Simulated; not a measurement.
**AlNH2F (SMILES [NH2][Al][F]): the energy, rung by rung**

AlNH2F: 5 atoms, total charge 0, spin state doublet. As SMILES, `[NH2][Al][F]`. The shape is that of a PBE0-D4/def2-TZVP optimisation. This is one conformer, not always the lowest.

```csv
atom,x (Å),y (Å),z (Å)
N,-0.3847,0.4990,-0.2638
Al,0.6320,-0.2828,0.9495
F,1.2287,-1.7868,0.5900
H,-0.8043,1.4083,-0.1627
H,-0.6217,0.0886,-1.1544
```

Quantity: the energy change with the N1–H5 bond stretched from 1.009 to 2.522 Å, in eV. The values are calculated.

```tsv
level	kind	program	value (eV)	CPU time (all runs)
UHF/STO-3G	Hartree–Fock	unnamed code	4.51	0.66 s
UPBE/STO-3G	GGA	unnamed code	4.53	5.3 s
U-r2SCAN/STO-3G	meta-GGA	unnamed code	4.76	14 s
UB3LYP/STO-3G	global hybrid	unnamed code	4.87	5.3 s
U-wB97X/STO-3G	range-separated hybrid	unnamed code	5.30	35 s
UHSE06/STO-3G	range-separated hybrid	unnamed code	5.01	12 s
UBCCD(T)/STO-3G	coupled cluster or CI	unnamed code	5.01	1.6 s
UCCSDT(Q)/STO-3G	coupled cluster or CI	unnamed code	5.01	8.8 s
```

The first shape isn't each level's own minimum. The values span 4.51 to 5.30 eV. Spin contamination of the reference (⟨S²⟩ at least 0.1 too high) touches UHF/STO-3G, U-r2SCAN/STO-3G, UB3LYP/STO-3G, U-wB97X/STO-3G, UHSE06/STO-3G, UBCCD(T)/STO-3G, UCCSDT(Q)/STO-3G. All rows use very small basis sets, so even the best lies far from the true value. Times are those of the runs behind each value, whatever else they computed, on shared processors: orders of magnitude only.

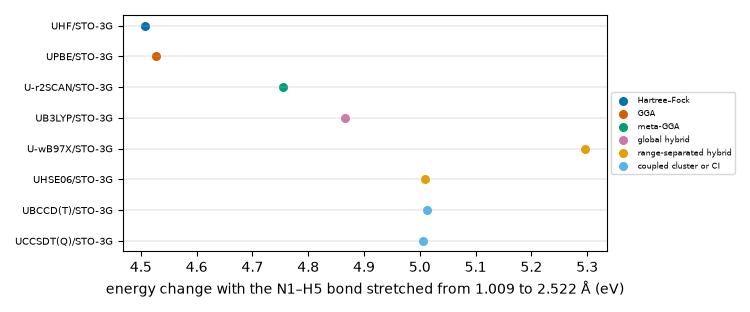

The values of the table, level by level.

Hardware used for the timed runs behind this: one thread of Arm Neoverse V1. The hosts were shared, and the program was a development build.
